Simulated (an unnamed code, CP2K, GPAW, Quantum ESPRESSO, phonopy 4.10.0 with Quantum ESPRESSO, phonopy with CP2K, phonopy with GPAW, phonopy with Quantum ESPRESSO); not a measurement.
## AlBiS3 (Pm-3m): modes at Γ in several programs

Is this structure of AlBiS3 (Pm-3m) stable at the zone centre, and do the programs agree?

Calculated with Quantum ESPRESSO 7.5; DFT LDA, scalar-relativistic, plane waves, JTH PAW pseudopotentials (first level).

The structure was built from a prototype and need not be the compound's stable phase.

## (1) The starting structure

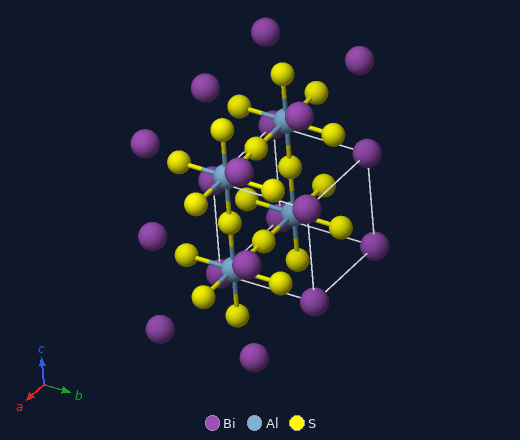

Start, viewed from a free direction; bismuth purple, aluminium light blue, sulfur yellow. 2×1×2 cells are drawn. Some periodic images of atoms are drawn too.

## (2) A first look

A cheap run with smearing and empty bands tells whether the crystal has a gap, which sets the smearing width and the k meshes later on.

This step: DFT PBEsol, scalar-relativistic, plane waves, PAW; PAW set soft_1 (unnamed code).

input.yaml

```yaml
crystal:
  lattice:
    - [4.6172, 0.0, 0.0]
    - [0.0, 4.6172, 0.0]
    - [0.0, 0.0, 4.6172]
  atoms:
    - { symbol: Bi, position: [0.0, 0.0, 0.0] }
    - { symbol: Al, position: [0.5, 0.5, 0.5] }
    - { symbol: S, position: [0.5, 0.5, 0.0] }
    - { symbol: S, position: [0.5, 0.0, 0.5] }
    - { symbol: S, position: [0.0, 0.5, 0.5] }
kpoints:
  mp_grid: { grid: [4, 4, 4] }
hamiltonian:
  xc: pbesol
  pseudopotentials: { kind: paw, paw: { folder: soft_1 }, xc_functional: pbe }
scf:
  occupations: { method: gaussian, width: 0.1 }
output:
  forces: true
  stress: true
  eigenvalues: true
```

Started as:

```sh
> dft run input.yaml --threads 4 --pin off --max-ram 9216MiB --backend cpu --events-out ev --progress --plain --runs-dir out
```

Numbers of over 12 decimals in the logs are rounded to 6 here.

Log:

```text
Engine: dft, x86_64-unknown-linux-gnu
Pseudopotentials: kind: paw
Pseudopotential: Bi, paw, valence charge 15, recommended cutoff 420 eV (normal), soft_1/Bi.paw
Pseudopotential: Al, paw, valence charge 3, recommended cutoff 420 eV (normal), soft_1/Al.paw
Pseudopotential: S, paw, valence charge 6, recommended cutoff 420 eV (normal), soft_1/S.paw
Functional definition: PBEsol
  exchange = pbesol_x
  correlation = pbesol_c
Crystal: 5 atoms, lattice volume = 98.432 Å³
Basis set: ecut = 420 eV, 1935 PW (Γ), exchange–correlation on 64×64×64 points (8 copies of the dense FFT grid, shifted against one another)
Bands: 23, of which v1, the nominal top of the filled ones, is band 18 counted from 1 (17 counted from 0)
Symmetry: 48 space group operations
Space group: Pm-3m (ITA 221), of the structure as read, at distance tolerance 4.6e-5 Å
k-points: 10 of 64
[...]
--- Forces (eV/Å), atoms counted from 1 ---
  atom   1  Bi    -0.00000000     0.00000000     0.00000000
  atom   2  Al     0.00000000     0.00000000     0.00000000
  atom   3  S     -0.00000000     0.00000000    -0.00000000
  atom   4  S      0.00000000    -0.00000000    -0.00000000
  atom   5  S      0.00000000     0.00000000     0.00000000
  max |Σ_I F_I| component: 1.58e-30 eV/Å
--- Stress (GPa, compression-positive) ---
       -1.110519      -0.000000       0.000000
       -0.000000      -1.110519       0.000000
       -0.000000       0.000000      -1.110519
  P = ⅓ Tr σ = -1.1105 GPa (-11.105 kbar)
--- Band table (eV; the first three rows and the last of 10) ---
  k-point 0: bands = [... 14 lower, 7.0894, 7.3563, 7.3563, 7.3563, 9.3534, 11.8451, 11.8451, 11.8451, ... 1 higher]
  k-point 1: bands = [... 14 lower, 6.3362, 6.9712, 7.4676, 7.4676, 10.1050, 11.0039, 11.1050, 11.1050, ... 1 higher]
  k-point 2: bands = [... 14 lower, 6.6481, 7.0344, 7.7558, 7.7558, 8.1863, 10.4395, 10.4395, 13.0378, ... 1 higher]
  k-point 9: bands = [... 14 lower, 7.2358, 9.0046, 9.0046, 9.0046, 11.9228, 11.9228, 11.9228, 13.1412, ... 1 higher]
[key lines of the parts left out:]
SCF converged after 9 iterations
Free energy (F): -15425.602786 eV
Fermi energy:    8.409388 eV
```

Elapsed: 0.29 s, on 4 threads of AMD EPYC 9R45, shared host; peak memory 0.41 GiB.

Worked out from the results:

```
pressure          : -1.111 GPa
volume per atom   : 19.69 Å³
gap on the k-mesh : 0 eV
```

No gap opens on this mesh, so smearing is kept; the start stands at -1.1 GPa.

## (3) Relaxing the cell, Quantum ESPRESSO LDA

A level has its own equilibrium cell, which is sought here; levels that aren't relaxed below take the first one's cell. Plane waves with JTH PAW potentials: the basis doesn't move with the atoms and converges with the cutoff.

This step: DFT LDA, scalar-relativistic, plane waves, JTH PAW pseudopotentials (Quantum ESPRESSO 7.5).

relax.py

```python
import os
import numpy as np
from ase.io import read, write
from ase.calculators.espresso import Espresso, EspressoProfile
from ase.constraints import FixSymmetry
from ase.optimize import BFGS
from ase.filters import FrechetCellFilter

def calculator(label):
    return Espresso(profile=EspressoProfile(command='mpirun -n 4 pw.x -nk 4', pseudo_dir=os.path.abspath('pseudo')), directory=label,
                    pseudopotentials={'Bi': 'Bi.upf', 'Al': 'Al.upf', 'S': 'S.upf'}, kpts=(8, 8, 8),
                    input_data=dict(ecutwfc=54.0, ecutrho=270.0, occupations='smearing', smearing='fd', degauss=0.00735, conv_thr=1e-10,
                                    mixing_beta=0.7, electron_maxstep=200, tprnfor=True, tstress=True))

atoms = read('POSCAR')
atoms.set_constraint(FixSymmetry(atoms, symprec=1e-3))
atoms.calc = calculator('relax')
opt = BFGS(FrechetCellFilter(atoms), trajectory='relax.traj')
if not opt.run(fmax=0.002, steps=80):
    raise RuntimeError('relaxation not converged')
print('cell', atoms.cell.cellpar().round(4), 'volume per atom', round(atoms.get_volume() / len(atoms), 4))
```

POSCAR

```
Bi Al S 
 1.0000000000000000
     4.6172000000000004    0.0000000000000000    0.0000000000000000
     0.0000000000000000    4.6172000000000004    0.0000000000000000
     0.0000000000000000    0.0000000000000000    4.6172000000000004
 Bi  Al  S  
   1   1   3
Direct
  0.0000000000000000  0.0000000000000000  0.0000000000000000
  0.5000000000000000  0.5000000000000000  0.5000000000000000
  0.5000000000000000  0.5000000000000000  0.0000000000000000
  0.5000000000000000  0.0000000000000000  0.5000000000000000
  0.0000000000000000  0.5000000000000000  0.5000000000000000
```

Started as:

```sh
> python relax.py
```

Log:

```text
[clock times left out]
Step          Energy          fmax
BFGS:    0   -15140.132209        0.346701
BFGS:    1   -15140.136889        0.316459
BFGS:    2   -15140.157477        0.013591
BFGS:    3   -15140.157636        0.000507
cell [ 4.567  4.567  4.567 90.    90.    90.   ] volume per atom 19.0514
```

Step by step:

| step | energy less that of the first step (eV) | volume (Å³) |
| --- | --- | --- |
| 1 | 0.0000 | 98.43 |
| 2 | -0.0047 | 98.14 |
| 3 | -0.0253 | 95.14 |
| 4 | -0.0254 | 95.26 |

| conventional cell, symmetrised | before | after | change |
| --- | --- | --- | --- |
| a (Å) | 4.617 | 4.567 | -1.1 % |
| b (Å) | 4.617 | 4.567 | -1.1 % |
| c (Å) | 4.617 | 4.567 | -1.1 % |
| volume (Å³/atom) | 19.69 | 19.05 | -3.2 % |

The relaxed structure:

```xyz
5
Lattice="4.5670 0.0000 0.0000 0.0000 4.5670 0.0000 0.0000 0.0000 4.5670" Properties=species:S:1:pos:R:3 pbc="T T T"
Bi    0.0000    0.0000    0.0000
Al    2.2835    2.2835    2.2835
S     2.2835    2.2835    0.0000
S     2.2835    0.0000    2.2835
S     0.0000    2.2835    2.2835
```

Numbers from this step:

| Property | Result |
| --- | --- |
| volume per atom | 19.05 Å³ |

The cutoff is raised for this step, since the stress converges more slowly than the forces and a low one would shrink the cell.

## (4) Forces on displaced atoms, Quantum ESPRESSO LDA (own cell)

At the zone centre all cells move alike, so single atoms of the unit cell are moved, by 0.02 Å along the few directions that symmetry leaves unlike.

forces.py

```python
import os
import numpy as np
from ase.io import read, write
from ase.calculators.espresso import Espresso, EspressoProfile
from glob import glob

def calculator(label):
    return Espresso(profile=EspressoProfile(command='mpirun -n 4 pw.x -nk 4', pseudo_dir=os.path.abspath('pseudo')), directory=label,
                    pseudopotentials={'Bi': 'Bi.upf', 'Al': 'Al.upf', 'S': 'S.upf'}, kpts=(8, 8, 8),
                    input_data=dict(ecutwfc=40.0, ecutrho=200.0, occupations='smearing', smearing='fd', degauss=0.00735, conv_thr=1e-10,
                                    mixing_beta=0.7, electron_maxstep=200, tprnfor=True, tstress=False))

forces = []
for name in sorted(glob('POSCAR-*')):
    atoms = read(name, format='vasp')
    atoms.calc = calculator(name.replace('POSCAR', 'disp'))
    forces.append(atoms.get_forces())
    print(name, 'energy', round(atoms.get_potential_energy(), 6), 'eV  largest force', round(float(abs(forces[-1]).max()), 5), 'eV/A', flush=True)
np.save('forces.npy', np.array(forces))
```

POSCAR

```
Bi Al S 
 1.0000000000000000
     4.5670116999999992    0.0000000000000000    0.0000000000000000
     0.0000000000000000    4.5670116999999992    0.0000000000000000
     0.0000000000000000    0.0000000000000000    4.5670116999999992
 Bi  Al  S  
   1   1   3
Direct
  0.0000000000000000  0.0000000000000000  0.0000000000000000
  0.5000000000000000  0.5000000000000000  0.5000000000000000
  0.5000000000000000  0.5000000000000000  0.0000000000000000
  0.5000000000000000  0.0000000000000000  0.5000000000000000
  0.0000000000000000  0.5000000000000000  0.5000000000000000
```

displace.py

```python
import phonopy
from phonopy.interface.calculator import read_crystal_structure, write_supercells_with_displacements

cell, info = read_crystal_structure('POSCAR', interface_mode='vasp')
ph = phonopy.Phonopy(cell, supercell_matrix=[1, 1, 1], primitive_matrix='P')
ph.generate_displacements(distance=0.02)
write_supercells_with_displacements('vasp', ph.supercell, ph.supercells_with_displacements)
ph.save('phonopy_disp.yaml')
print(len(ph.supercells_with_displacements), 'displaced supercells of', len(ph.supercell), 'atoms')
```

Started as:

```sh
> python displace.py
> python forces.py
```

Log:

```text
POSCAR-001 energy -15140.126271 eV  largest force 0.07803 eV/A
POSCAR-002 energy -15140.123743 eV  largest force 0.21714 eV/A
POSCAR-003 energy -15140.124106 eV  largest force 0.226 eV/A
```

Hardware: 4 MPI ranks.

The largest force components lie between 0.078 and 0.23 eV/Å. The forces are taken at 40 Ry, well under the cutoff of the relaxation, so they carry a larger basis error.

## (5) Force constants by phonopy, Quantum ESPRESSO LDA (own cell)

Forces over shifts give the constants, symmetry fills in the rest, and the drift of the forces is removed so that the acoustic modes vanish at Γ.

phonons.py

```python
import numpy as np
import phonopy

ph = phonopy.load('phonopy_disp.yaml', produce_fc=False, is_nac=False)
f = np.load('forces.npy')
ph.forces = f - f.mean(axis=1, keepdims=True)
ph.produce_force_constants()
ph.symmetrize_force_constants()
ph.run_qpoints([[0, 0, 0]])
print('THz', np.round(ph.qpoints.frequencies[0], 3))
ph.set_irreps([0, 0, 0], degeneracy_tolerance=0.05)
ph.show_irreps()
```

Started as:

```sh
> python phonons.py
```

Log:

```text
THz [-4.782 -4.782 -4.782 -4.524 -4.524 -4.524  0.     0.     0.     3.127
  3.127  3.127 14.055 14.055 14.055]

-------------------------------
  Irreducible representations
-------------------------------
q-point: [0. 0. 0.]
Point group: m-3m
Point group at q-point: m-3m

Original rotation matrices:

     1         2         3         4         5         6
 --------  --------  --------  --------  --------  --------
  1  0  0  -1  0  0   0 -1  0   0  1  0  -1  0  0   1  0  0
  0  1  0   0 -1  0   1  0  0  -1  0  0   0 -1  0   0  1  0
  0  0  1   0  0 -1   0  0  1   0  0 -1   0  0  1   0  0 -1

     7         8         9        10        11        12
 --------  --------  --------  --------  --------  --------
  0  1  0   0 -1  0   1  0  0  -1  0  0   0 -1  0   0  1  0
 -1  0  0   1  0  0   0 -1  0   0  1  0  -1  0  0   1  0  0
  0  0  1   0  0 -1   0  0 -1   0  0  1   0  0 -1   0  0  1

    13        14        15        16        17        18
 --------  --------  --------  --------  --------  --------
 -1  0  0   1  0  0   0  1  0   0 -1  0   0  0  1   0  0 -1
  0  1  0   0 -1  0   1  0  0  -1  0  0   1  0  0  -1  0  0
  0  0 -1   0  0  1   0  0 -1   0  0  1   0  1  0   0 -1  0

    19        20        21        22        23        24
 --------  --------  --------  --------  --------  --------
  0  0  1   0  0 -1   0  0  1   0  0 -1   0  0  1   0  0 -1
  0 -1  0   0  1  0  -1  0  0   1  0  0   0  1  0   0 -1  0
  1  0  0  -1  0  0   0 -1  0   0  1  0  -1  0  0   1  0  0

    25        26        27        28        29        30
 --------  --------  --------  --------  --------  --------
  0  0 -1   0  0  1   0  0 -1   0  0  1   0  0 -1   0  0  1
  1  0  0  -1  0  0   0 -1  0   0  1  0  -1  0  0   1  0  0
  0 -1  0   0  1  0  -1  0  0   1  0  0   0  1  0   0 -1  0

    31        32        33        34        35        36
 --------  --------  --------  --------  --------  --------
  0  0 -1   0  0  1   0  1  0   0 -1  0   1  0  0  -1  0  0
[...]
37        38        39        40        41        42
 --------  --------  --------  --------  --------  --------
[...]
43        44        45        46        47        48
 --------  --------  --------  --------  --------  --------
[...]
Transformation matrix:

 1.000  0.000  0.000
 0.000  1.000  0.000
 0.000  0.000  1.000

Rotation matrices after transformation matrix:

     E         i        C4        S4       C4^2       sgh
 --------  --------  --------  --------  --------  --------
[...]
C4        S4       C4^2       sgh       C2        sgd
 --------  --------  --------  --------  --------  --------
[...]
C4^2       sgh       C2        sgd       C3        S6
 --------  --------  --------  --------  --------  --------
[...]
C2        sgd       C3        S6        C4        S4
 --------  --------  --------  --------  --------  --------
[...]
C3        S6        C2        sgd       C3        S6
 --------  --------  --------  --------  --------  --------
[...]
C4        S4        C3        S6        C4        S4
 --------  --------  --------  --------  --------  --------
[...]
0  1  0   0 -1  0   0  0  1   0  0 -1   0  0  1   0  0 -1
  1  0  0  -1  0  0   1  0  0  -1  0  0   0 -1  0   0  1  0

    C3        S6        C2        sgd       C3        S6
 --------  --------  --------  --------  --------  --------
  0 -1  0   0  1  0  -1  0  0   1  0  0   0 -1  0   0  1  0
  0  0  1   0  0 -1   0  0  1   0  0 -1   0  0 -1   0  0  1
 -1  0  0   1  0  0   0  1  0   0 -1  0   1  0  0  -1  0  0

    C2        sgd       C3        S6        C4        S4
 --------  --------  --------  --------  --------  --------
 -1  0  0   1  0  0   0  1  0   0 -1  0   1  0  0  -1  0  0
  0  0 -1   0  0  1   0  0 -1   0  0  1   0  0 -1   0  0  1
  0 -1  0   0  1  0  -1  0  0   1  0  0   0  1  0   0 -1  0

Character table:

  1 (  -4.782): T2u
    ( 3,   0.0) ( 3, 180.0) ( 1, 180.0) ( 1,   0.0) ( 1, 180.0) ( 1,   0.0)
    ( 1, 180.0) ( 1,   0.0) ( 1, 180.0) ( 1,   0.0) ( 1,   0.0) ( 1, 180.0)
    ( 1, 180.0) ( 1,   0.0) ( 1,   0.0) ( 1, 180.0) ( 0,   0.0) ( 0,   0.0)
    ( 1,   0.0) ( 1, 180.0) ( 0,   0.0) ( 0,   0.0) ( 1, 180.0) ( 1,   0.0)
    ( 0,   0.0) ( 0,   0.0) ( 1,   0.0) ( 1, 180.0) ( 0,   0.0) ( 0,   0.0)
    ( 1, 180.0) ( 1,   0.0) ( 0,   0.0) ( 0,   0.0) ( 1, 180.0) ( 1,   0.0)
    ( 0,   0.0) ( 0,   0.0) ( 1,   0.0) ( 1, 180.0) ( 0,   0.0) ( 0,   0.0)
    ( 1,   0.0) ( 1, 180.0) ( 0,   0.0) ( 0,   0.0) ( 1, 180.0) ( 1,   0.0)

  4 (  -4.524): T1u
    ( 3,   0.0) ( 3, 180.0) ( 1,   0.0) ( 1, 180.0) ( 1, 180.0) ( 1,   0.0)
    ( 1,   0.0) ( 1, 180.0) ( 1, 180.0) ( 1,   0.0) ( 1, 180.0) ( 1,   0.0)
    ( 1, 180.0) ( 1,   0.0) ( 1, 180.0) ( 1,   0.0) ( 0,   0.0) ( 0,   0.0)
    ( 1, 180.0) ( 1,   0.0) ( 0,   0.0) ( 0,   0.0) ( 1,   0.0) ( 1, 180.0)
    ( 0,   0.0) ( 0,   0.0) ( 1, 180.0) ( 1,   0.0) ( 0,   0.0) ( 0,   0.0)
    ( 1,   0.0) ( 1, 180.0) ( 0,   0.0) ( 0,   0.0) ( 1,   0.0) ( 1, 180.0)
    ( 0,   0.0) ( 0,   0.0) ( 1, 180.0) ( 1,   0.0) ( 0,   0.0) ( 0,   0.0)
    ( 1, 180.0) ( 1,   0.0) ( 0,   0.0) ( 0,   0.0) ( 1,   0.0) ( 1, 180.0)

  7 (  -0.000): T1u
[...]
10 (   3.127): T1u
[...]
13 (  14.055): T1u
    ( 3,   0.0) ( 3, 180.0) ( 1,   0.0) ( 1, 180.0) ( 1, 180.0) ( 1,   0.0)
    ( 1,   0.0) ( 1, 180.0) ( 1, 180.0) ( 1,   0.0) ( 1, 180.0) ( 1,   0.0)
    ( 1, 180.0) ( 1,   0.0) ( 1, 180.0) ( 1,   0.0) ( 0,   0.0) ( 0,   0.0)
    ( 1, 180.0) ( 1,   0.0) ( 0,   0.0) ( 0,   0.0) ( 1,   0.0) ( 1, 180.0)
    ( 0,   0.0) ( 0,   0.0) ( 1, 180.0) ( 1,   0.0) ( 0,   0.0) ( 0,   0.0)
    ( 1,   0.0) ( 1, 180.0) ( 0,   0.0) ( 0,   0.0) ( 1,   0.0) ( 1, 180.0)
    ( 0,   0.0) ( 0,   0.0) ( 1, 180.0) ( 1,   0.0) ( 0,   0.0) ( 0,   0.0)
    ( 1, 180.0) ( 1,   0.0) ( 0,   0.0) ( 0,   0.0) ( 1,   0.0) ( 1, 180.0)
```

Worked out from the results:

```
highest optical zone-centre mode (no LO-TO term) : 468.8 cm⁻¹
lowest optical zone-centre mode                  : -159.5 cm⁻¹
```

No LO-TO term; unit eigenvectors of the mass-weighted matrix. The modes at Γ (shares of kinetic energy by element, %) (negative means imaginary):

| mode | frequency (cm⁻¹) | symmetry | Bi % | Al % | S % |
| --- | --- | --- | --- | --- | --- |
| 1 | -159.5 | T2u | 0 | 0 | 100 |
| 2 | -159.5 | T2u | 0 | 0 | 100 |
| 3 | -159.5 | T2u | 0 | 0 | 100 |
| 4 | -150.9 | T1u | 27 | 0 | 73 |
| 5 | -150.9 | T1u | 27 | 0 | 73 |
| 6 | -150.9 | T1u | 27 | 0 | 73 |
| 7 | 0.0 | T1u | 63 | 8 | 29 |
| 8 | 0.0 | T1u | 63 | 8 | 29 |
| 9 | 0.0 | T1u | 63 | 8 | 29 |
| 10 | 104.3 | T1u | 10 | 54 | 36 |
| 11 | 104.3 | T1u | 10 | 54 | 36 |
| 12 | 104.3 | T1u | 10 | 54 | 36 |
| 13 | 468.8 | T1u | 0 | 37 | 63 |
| 14 | 468.8 | T1u | 0 | 37 | 63 |
| 15 | 468.8 | T1u | 0 | 37 | 63 |

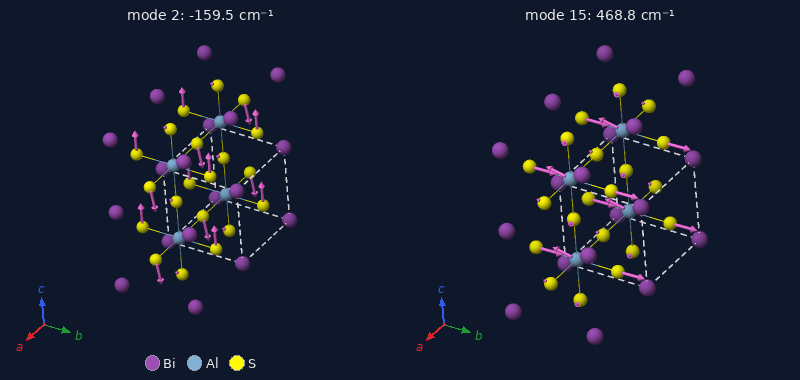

Displacement patterns of modes 2 and 15 at Γ; arrows are exaggerated. 2×1×2 cells are drawn. Some periodic images of atoms are drawn too.

The lowest optical mode at Γ is imaginary, 160i cm⁻¹.

## (6) Displaced cells, GPAW LDA

Plane waves don't move with the atoms and converge with the cutoff; the PAW setups add fixed atomic parts.

This step: DFT LDA, scalar-relativistic, plane waves, GPAW PAW setups (GPAW 26.7.0).

forces.py

```python
import os
import numpy as np
from ase.io import read, write
from gpaw import GPAW, PW, FermiDirac
from glob import glob
from ase.parallel import parprint, world

def calculator(label):
    return GPAW(mode=PW(500), xc='LDA', kpts={'size': (8, 8, 8), 'gamma': True}, occupations=FermiDirac(0.1),
                convergence={'forces': 1e-4, 'density': 1e-7}, maxiter=200, txt=label + '.txt')

forces = []
for name in sorted(glob('POSCAR-*')):
    atoms = read(name, format='vasp')
    atoms.calc = calculator(name.replace('POSCAR', 'disp'))
    forces.append(atoms.get_forces())
    parprint(name, 'energy', round(atoms.get_potential_energy(), 6), 'eV  largest force', round(float(abs(forces[-1]).max()), 5), 'eV/A', flush=True)
if world.rank == 0:
    np.save('forces.npy', np.array(forces))
```

POSCAR is that of step 4.

displace.py is that of step 4.

Started as:

```sh
> python displace.py
> mpirun -n 4 gpaw python forces.py
```

Log:

```text
POSCAR-001 energy -25.393796 eV  largest force 0.07863 eV/A
POSCAR-002 energy -25.391173 eV  largest force 0.22294 eV/A
POSCAR-003 energy -25.391581 eV  largest force 0.23064 eV/A
```

Worked out from the results:

```
net force left over, by displaced cell : 1.00e-5, 0, 1.00e-5 eV/Å
```

The largest force components lie between 0.079 and 0.23 eV/Å.

(Part 1 of 3 ends here.)

[Host names and launcher messages were left out of these logs when they were recorded.]

[Logs are printed without paths, hosts, clocks, repeated set-up lines and the standing remarks that a program may print on its own settings, such as how far it seeks lower states.]

[Hosts, paths, dates, database ids (printed as entryN), source tags and the programs' standing remarks are cut or masked in the printed files.]
